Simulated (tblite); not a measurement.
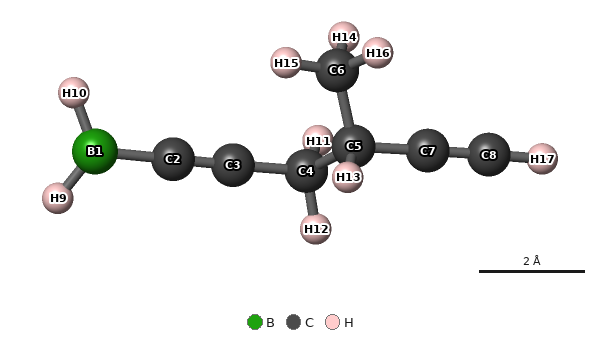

*The starting structure (ball-and-stick view, seen at a tilt; atoms are numbered from 1 in the order of the input).*

## C$_{7}$H$_{9}$B: geometry relaxation (part 1 of 4)

System: C$_{7}$H$_{9}$B.
Method: GFN2-xTB geometry optimisation, gas phase (tblite 0.8.0).

It belongs to a series of runs on one base structure; here: H2 added to a C-C multiple bond.

## The program's output
```
step      E/eV     max force
  0    -562.15719    2.007
  1    -562.24297    3.524
  2    -562.36844    1.706
  3    -562.40096    2.872
  4    -562.45982    0.699
  5    -562.48648    0.433
  6    -562.50007    0.238
  7    -562.50376    0.214
  8    -562.50971    0.259
  9    -562.51290    0.225
 10    -562.51545    0.142
 11    -562.51753    0.121
 12    -562.51948    0.109
 13    -562.52061    0.070
 14    -562.52128    0.061
 15    -562.52195    0.065
 16    -562.52278    0.095
 17    -562.52354    0.095
 18    -562.52411    0.069
 19    -562.52458    0.049
 20    -562.52508    0.052
 21    -562.52559    0.055
 22    -562.52602    0.045
 23    -562.52640    0.043
 24    -562.52681    0.050
 25    -562.52730    0.052
 26    -562.52779    0.053
 27    -562.52819    0.046
 28    -562.52857    0.041
 29    -562.52897    0.050
 30    -562.52933    0.049
 31    -562.52958    0.031
 32    -562.52976    0.030
 33    -562.52993    0.032
 34    -562.53012    0.033
 35    -562.53030    0.033
 36    -562.53044    0.030
 37    -562.53057    0.031
 38    -562.53073    0.036
 39    -562.53095    0.034
 40    -562.53119    0.041
 41    -562.53140    0.040
 42    -562.53160    0.033
 43    -562.53179    0.035
 44    -562.53198    0.037
 45    -562.53215    0.033
 46    -562.53229    0.034
 47    -562.53240    0.033
 48    -562.53251    0.029
 49    -562.53266    0.032
 50    -562.53288    0.045
 51    -562.53318    0.050
 52    -562.53348    0.040
 53    -562.53368    0.030
 54    -562.53384    0.035
 55    -562.53403    0.036
 56    -562.53428    0.049
 57    -562.53457    0.046
 58    -562.53483    0.049
 59    -562.53506    0.050
 60    -562.53528    0.063
 61    -562.53554    0.044
 62    -562.53585    0.043
 63    -562.53607    0.045
 64    -562.53629    0.055
 65    -562.53662    0.067
 66    -562.53699    0.061
 67    -562.53745    0.064
 68    -562.53792    0.057
 69    -562.53855    0.063
 70    -562.53905    0.057
 71    -562.53943    0.061
 72    -562.53955    0.054
 73    -562.53977    0.032
 74    -562.53990    0.026
 75    -562.54007    0.051
 76    -562.54025    0.039
 77    -562.54050    0.051
 78    -562.54080    0.053
 79    -562.54117    0.048
 80    -562.54156    0.061
 81    -562.54204    0.065
 82    -562.54242    0.067
 83    -562.54279    0.063
 84    -562.54313    0.049
 85    -562.54351    0.044
 86    -562.54378    0.044
 87    -562.54412    0.035
 88    -562.54432    0.030
 89    -562.54445    0.028
 90    -562.54457    0.036
 91    -562.54472    0.023
 92    -562.54498    0.038
 93    -562.54511    0.038
 94    -562.54528    0.035
 95    -562.54551    0.047
 96    -562.54592    0.047
 97    -562.54644    0.052
 98    -562.54691    0.030
 99    -562.54704    0.081
100    -562.54732    0.031
101    -562.54743    0.021
102    -562.54764    0.027
103    -562.54769    0.034
104    -562.54771    0.073
105    -562.54774    0.011
106    -562.54775    0.025
107    -562.54778    0.017
108    -562.54783    0.011
109    -562.54785    0.011
110    -562.54787    0.016
111    -562.54791    0.019
112    -562.54797    0.024
113    -562.54807    0.025
114    -562.54815    0.023
115    -562.54819    0.018
116    -562.54822    0.013
117    -562.54823    0.010
118    -562.54827    0.007
```

## Trajectory as extended XYZ (Å, eV, eV/Å), 47 of the 119 frames kept, from step=0 to step=118
```
17
Properties=species:S:1:pos:R:3:forces:R:3 step=0 energy=-562.15719
B     3.8320   -0.0694   -0.6993   -0.9870   0.2720   1.7260
C     2.4041   -0.3090   -0.1373    1.5940   0.2000  -0.9710
C     1.3127   -0.4953    0.3368   -0.8500   0.0610   0.6460
C    -0.0261   -0.6941    0.9052    0.9630  -1.5390   0.6550
C    -1.0640   -0.2365   -0.0737   -1.1600   0.4660  -0.3570
C    -0.8608    1.2399   -0.3809   -0.7500   0.9760   0.0590
C    -2.4219   -0.4033    0.4722   -1.2350  -0.3690   0.5590
C    -3.5400   -0.5527    0.9213    1.2980   0.1270  -0.4870
H     4.6134   -0.9345   -0.5223   -0.1410   0.1240  -0.4740
H     4.1731    1.0738   -0.7582   -0.1290  -0.5620  -0.4200
H    -0.1748   -0.1597    1.8714    0.3650  -0.3260  -0.5580
H    -0.1275   -1.8141    1.0843   -0.0220   1.0870   0.0500
H    -1.0229   -0.7870   -1.0201    0.1300  -0.1840   0.0560
H    -0.9173    1.8344    0.5643    0.3560  -0.4010  -0.7660
H     0.0509    1.4575   -0.9538   -0.2300  -0.1820   0.4900
H    -1.7196    1.5603   -0.9872    0.2530   0.1240   0.0210
H    -4.5183   -0.6982    1.3159    0.5450   0.1260  -0.2280
17
Properties=species:S:1:pos:R:3:forces:R:3 step=3 energy=-562.40096
B     3.8100   -0.0587   -0.6293   -0.0620  -0.0030   0.7480
C     2.4026   -0.3117   -0.1483    2.1820   0.3550  -1.0220
C     1.3309   -0.4863    0.3416   -2.5390  -0.4290   1.2720
C    -0.0024   -0.7249    0.9128    0.0880   0.3670  -0.5900
C    -1.0939   -0.2231   -0.0783    0.2680  -0.1030   0.1010
C    -0.8841    1.2625   -0.3834   -0.1790  -0.2250  -0.0800
C    -2.4303   -0.4135    0.4776    1.0060   0.0080  -0.3690
C    -3.5272   -0.5532    0.9178   -0.7840  -0.1350   0.3460
H     4.6038   -0.9269   -0.5439   -0.1840   0.0900  -0.2560
H     4.1671    1.0513   -0.7773   -0.0870  -0.1210  -0.2450
H    -0.1567   -0.1749    1.8502    0.3320  -0.1280  -0.0900
H    -0.1305   -1.7906    1.0906   -0.0210  -0.1300   0.1060
H    -1.0193   -0.7932   -1.0165   -0.0230   0.0030   0.1180
H    -0.9029    1.8260    0.5423    0.1180   0.1590   0.0390
H     0.0397    1.4493   -0.9313   -0.0490  -0.1020   0.2060
H    -1.7181    1.5728   -0.9931   -0.2010   0.3510  -0.2370
H    -4.4957   -0.6929    1.3068    0.1350   0.0430  -0.0480
17
Properties=species:S:1:pos:R:3:forces:R:3 step=5 energy=-562.48648
B     3.8102   -0.0547   -0.5870    0.1240   0.0540   0.2600
C     2.4072   -0.3117   -0.1548   -0.3410  -0.0430   0.2630
C     1.3189   -0.4872    0.3548    0.2400   0.0180  -0.1280
C    -0.0019   -0.7187    0.8969   -0.1710  -0.1940   0.0500
C    -1.0891   -0.2232   -0.0773   -0.0210  -0.0270  -0.1170
C    -0.8957    1.2594   -0.3872   -0.1270   0.0580  -0.0070
C    -2.4211   -0.4193    0.4759    0.0980  -0.0980   0.0220
C    -3.5251   -0.5548    0.9186    0.1080  -0.0200  -0.0120
H     4.5950   -0.9221   -0.5588   -0.0280  -0.0720  -0.1170
H     4.1625    1.0418   -0.7913   -0.0450   0.0390  -0.1490
H    -0.1400   -0.1834    1.8419    0.2120   0.0090   0.0100
H    -0.1328   -1.7917    1.0964   -0.0170   0.1100  -0.0300
H    -1.0191   -0.7947   -1.0115    0.0030  -0.0330  -0.0020
H    -0.8953    1.8303    0.5389    0.0010   0.0740  -0.0280
H     0.0352    1.4434   -0.9182    0.0160  -0.0790   0.0480
H    -1.7256    1.5893   -1.0036   -0.0350   0.1890  -0.0740
H    -4.4903   -0.6907    1.3048   -0.0170   0.0150   0.0110
17
Properties=species:S:1:pos:R:3:forces:R:3 step=8 energy=-562.50971
B     3.8172   -0.0470   -0.5410   -0.0350  -0.0140  -0.0960
C     2.4030   -0.3107   -0.1372    0.2010   0.0610   0.1510
C     1.3137   -0.4923    0.3574   -0.0740  -0.0760  -0.0090
C    -0.0098   -0.7241    0.8925    0.0620   0.0310  -0.0120
C    -1.0916   -0.2231   -0.0851   -0.0320   0.0170   0.0170
C    -0.9101    1.2653   -0.3914    0.0380   0.0020  -0.0080
C    -2.4117   -0.4339    0.4780   -0.0250  -0.0330  -0.0250
C    -3.5163   -0.5588    0.9197   -0.0500  -0.0350   0.0400
H     4.5876   -0.9279   -0.5775   -0.0170  -0.0220   0.0140
H     4.1547    1.0406   -0.8134   -0.0290   0.0180  -0.0090
H    -0.1102   -0.1860    1.8393    0.0250   0.0370   0.0320
H    -0.1390   -1.7906    1.0965   -0.0740  -0.0380  -0.0310
H    -1.0179   -0.8005   -1.0142    0.0090   0.0130  -0.0420
H    -0.8942    1.8396    0.5334   -0.0790   0.0140  -0.0190
H     0.0325    1.4318   -0.9074   -0.0020  -0.0110  -0.0410
H    -1.7306    1.6170   -1.0147    0.0580   0.0380   0.0230
H    -4.4844   -0.6874    1.3036    0.0230   0.0000   0.0160
17
Properties=species:S:1:pos:R:3:forces:R:3 step=10 energy=-562.51545
B     3.8202   -0.0459   -0.5418   -0.0470  -0.0180  -0.0460
C     2.4110   -0.3063   -0.1145    0.0870   0.0260   0.1090
C     1.3106   -0.5000    0.3530    0.0820  -0.0170   0.0190
C    -0.0121   -0.7240    0.8940    0.0630  -0.0170  -0.0610
C    -1.0939   -0.2228   -0.0879    0.0050   0.0090   0.0370
C    -0.9100    1.2678   -0.3926   -0.0060  -0.0320   0.0050
C    -2.4118   -0.4411    0.4778   -0.0290   0.0170  -0.0550
C    -3.5156   -0.5627    0.9224   -0.0200  -0.0250   0.0190
H     4.5862   -0.9343   -0.5801   -0.0430   0.0560   0.0000
H     4.1507    1.0456   -0.8197   -0.0240  -0.0640  -0.0030
H    -0.0997   -0.1815    1.8436   -0.0130  -0.0370  -0.0760
H    -0.1462   -1.7939    1.0924   -0.0660   0.0640   0.0000
H    -1.0171   -0.8016   -1.0200    0.0050   0.0700   0.0540
H    -0.9021    1.8444    0.5319   -0.0190  -0.0240  -0.0350
H     0.0333    1.4276   -0.9102   -0.0100   0.0150   0.0030
H    -1.7271    1.6277   -1.0153    0.0410  -0.0050  -0.0050
H    -4.4836   -0.6869    1.3056   -0.0080  -0.0170   0.0350
17
Properties=species:S:1:pos:R:3:forces:R:3 step=13 energy=-562.52061
B     3.8197   -0.0459   -0.5450    0.0370   0.0090   0.0210
C     2.4260   -0.3003   -0.0826   -0.0430  -0.0180   0.0290
C     1.3162   -0.5087    0.3536    0.0340   0.0020   0.0610
C    -0.0088   -0.7249    0.8885   -0.0480  -0.0120  -0.0090
C    -1.0951   -0.2212   -0.0871    0.0030   0.0160  -0.0210
C    -0.9105    1.2674   -0.3936   -0.0050   0.0230  -0.0030
C    -2.4156   -0.4452    0.4723   -0.0070   0.0380   0.0040
C    -3.5157   -0.5688    0.9265    0.0150  -0.0080  -0.0020
H     4.5806   -0.9342   -0.5837    0.0250   0.0000  -0.0270
H     4.1445    1.0428   -0.8273    0.0060  -0.0020  -0.0430
H    -0.0913   -0.1825    1.8375   -0.0210  -0.0130  -0.0410
H    -0.1600   -1.7907    1.0891   -0.0150   0.0070   0.0030
H    -1.0157   -0.7950   -1.0197    0.0010   0.0200  -0.0050
H    -0.9101    1.8464    0.5276    0.0260  -0.0030   0.0240
H     0.0329    1.4255   -0.9110    0.0160   0.0170   0.0280
H    -1.7206    1.6362   -1.0182   -0.0180  -0.0460  -0.0450
H    -4.4836   -0.6888    1.3115   -0.0050  -0.0280   0.0270
17
Properties=species:S:1:pos:R:3:forces:R:3 step=15 energy=-562.52195
B     3.8211   -0.0452   -0.5410    0.0040  -0.0030   0.0090
C     2.4291   -0.2997   -0.0726    0.0280  -0.0050   0.0040
C     1.3189   -0.5111    0.3596   -0.0440  -0.0130   0.0380
C    -0.0100   -0.7260    0.8849   -0.0160   0.0070   0.0160
C    -1.0955   -0.2193   -0.0880   -0.0160   0.0160  -0.0240
C    -0.9119    1.2687   -0.3943    0.0180   0.0260  -0.0040
C    -2.4165   -0.4438    0.4706    0.0020   0.0300   0.0140
C    -3.5150   -0.5713    0.9278   -0.0090  -0.0060   0.0070
H     4.5801   -0.9333   -0.5878    0.0440  -0.0210  -0.0160
H     4.1428    1.0406   -0.8336    0.0110   0.0250  -0.0390
H    -0.0897   -0.1845    1.8321   -0.0450   0.0300   0.0360
H    -0.1654   -1.7890    1.0889   -0.0130  -0.0440  -0.0100
H    -1.0152   -0.7916   -1.0195   -0.0060  -0.0060  -0.0540
H    -0.9098    1.8467    0.5273    0.0000   0.0090   0.0200
H     0.0334    1.4258   -0.9080    0.0220   0.0210   0.0100
H    -1.7203    1.6361   -1.0229   -0.0030  -0.0410  -0.0190
H    -4.4830   -0.6913    1.3149    0.0250  -0.0260   0.0120
17
Properties=species:S:1:pos:R:3:forces:R:3 step=18 energy=-562.52411
B     3.8242   -0.0452   -0.5390   -0.0230  -0.0120   0.0150
C     2.4346   -0.3000   -0.0544    0.0110  -0.0090   0.0000
C     1.3217   -0.5157    0.3717   -0.0130   0.0090  -0.0260
C    -0.0148   -0.7274    0.8833    0.0220   0.0060   0.0250
C    -1.0969   -0.2151   -0.0924    0.0190  -0.0170   0.0050
C    -0.9104    1.2732   -0.3953    0.0130  -0.0220  -0.0010
C    -2.4187   -0.4362    0.4695    0.0180  -0.0030  -0.0070
C    -3.5144   -0.5758    0.9303    0.0170   0.0050  -0.0010
H     4.5858   -0.9338   -0.5946   -0.0010   0.0230  -0.0030
H     4.1418    1.0403   -0.8471   -0.0160  -0.0310  -0.0130
H    -0.0971   -0.1831    1.8291   -0.0550   0.0060   0.0420
H    -0.1756   -1.7910    1.0863   -0.0040   0.0010  -0.0130
H    -1.0158   -0.7857   -1.0262   -0.0230   0.0060  -0.0160
H    -0.9109    1.8480    0.5294   -0.0340   0.0140  -0.0350
H     0.0382    1.4309   -0.9033    0.0080   0.0210   0.0040
H    -1.7189    1.6285   -1.0315    0.0300   0.0240   0.0190
H    -4.4799   -0.6998    1.3229    0.0320  -0.0200   0.0050
17
Properties=species:S:1:pos:R:3:forces:R:3 step=21 energy=-562.52559
B     3.8237   -0.0470   -0.5370    0.0070  -0.0040  -0.0110
C     2.4378   -0.3023   -0.0435   -0.0510  -0.0190   0.0050
C     1.3216   -0.5167    0.3760    0.0170   0.0260   0.0170
C    -0.0162   -0.7272    0.8865   -0.0310   0.0000  -0.0120
C    -1.0949   -0.2145   -0.0948    0.0120   0.0110  -0.0020
C    -0.9069    1.2735   -0.3962   -0.0010   0.0110  -0.0060
C    -2.4171   -0.4319    0.4680    0.0170  -0.0260  -0.0080
C    -3.5109   -0.5777    0.9315    0.0340   0.0020  -0.0030
H     4.5899   -0.9312   -0.5988   -0.0130   0.0080   0.0110
H     4.1387    1.0359   -0.8574   -0.0310  -0.0240  -0.0010
H    -0.1108   -0.1818    1.8332   -0.0060  -0.0450  -0.0310
H    -0.1817   -1.7922    1.0828    0.0190   0.0310   0.0100
H    -1.0196   -0.7814   -1.0327    0.0070   0.0020   0.0370
H    -0.9168    1.8509    0.5263   -0.0170   0.0070  -0.0060
H     0.0429    1.4375   -0.8999    0.0090   0.0000   0.0080
H    -1.7136    1.6268   -1.0345    0.0110   0.0320  -0.0150
H    -4.4731   -0.7086    1.3289    0.0150  -0.0110   0.0060
17
Properties=species:S:1:pos:R:3:forces:R:3 step=23 energy=-562.52640
B     3.8229   -0.0483   -0.5329   -0.0180  -0.0140  -0.0350
C     2.4384   -0.3046   -0.0356    0.0010  -0.0050  -0.0110
C     1.3211   -0.5161    0.3809   -0.0180   0.0140   0.0360
C    -0.0182   -0.7269    0.8863   -0.0140   0.0070  -0.0180
C    -1.0931   -0.2130   -0.0964   -0.0150   0.0290  -0.0140
C    -0.9057    1.2746   -0.3976    0.0000   0.0380  -0.0060
C    -2.4142   -0.4320    0.4661    0.0040  -0.0170   0.0000
C    -3.5063   -0.5793    0.9325    0.0050  -0.0080   0.0120
H     4.5906   -0.9289   -0.6019    0.0030  -0.0270   0.0260
H     4.1337    1.0306   -0.8654   -0.0280   0.0190   0.0030
H    -0.1182   -0.1847    1.8333    0.0040  -0.0190  -0.0080
H    -0.1851   -1.7908    1.0815    0.0180  -0.0080   0.0060
H    -1.0213   -0.7787   -1.0341    0.0310  -0.0160   0.0110
H    -0.9218    1.8538    0.5231   -0.0070   0.0070   0.0240
H     0.0462    1.4410   -0.8961    0.0150  -0.0060   0.0010
H    -1.7094    1.6301   -1.0382    0.0050   0.0140  -0.0310
H    -4.4666   -0.7147    1.3329    0.0140  -0.0080   0.0030
17
Properties=species:S:1:pos:R:3:forces:R:3 step=26 energy=-562.52779
B     3.8185   -0.0534   -0.5348   -0.0230  -0.0110  -0.0080
C     2.4379   -0.3097   -0.0248    0.0330   0.0080  -0.0280
C     1.3195   -0.5119    0.3930   -0.0090   0.0000  -0.0040
C    -0.0235   -0.7255    0.8850    0.0340   0.0050   0.0210
C    -1.0916   -0.2067   -0.1012   -0.0020  -0.0090  -0.0010
C    -0.9030    1.2818   -0.4004   -0.0090  -0.0020   0.0030
C    -2.4095   -0.4336    0.4627   -0.0200   0.0240  -0.0100
C    -3.4978   -0.5831    0.9361   -0.0170  -0.0180   0.0180
H     4.5925   -0.9292   -0.6012   -0.0120  -0.0230   0.0260
H     4.1205    1.0250   -0.8771   -0.0260   0.0160  -0.0020
H    -0.1321   -0.1917    1.8337    0.0040   0.0320   0.0390
H    -0.1872   -1.7899    1.0793   -0.0040  -0.0240  -0.0270
H    -1.0187   -0.7763   -1.0354    0.0410   0.0010  -0.0340
H    -0.9316    1.8594    0.5216    0.0110   0.0010   0.0020
H     0.0544    1.4469   -0.8899   -0.0050   0.0040   0.0200
H    -1.7008    1.6368   -1.0491    0.0140   0.0050  -0.0260
H    -4.4545   -0.7270    1.3408   -0.0080  -0.0090   0.0120
```

Run time: the GFN2-xTB geometry optimisation behind this (17 atoms in its input) took 2.7 s of wall time on one thread of Intel Xeon at 2.5 GHz, with a peak memory of 0.18 GiB. The host was shared with other jobs.
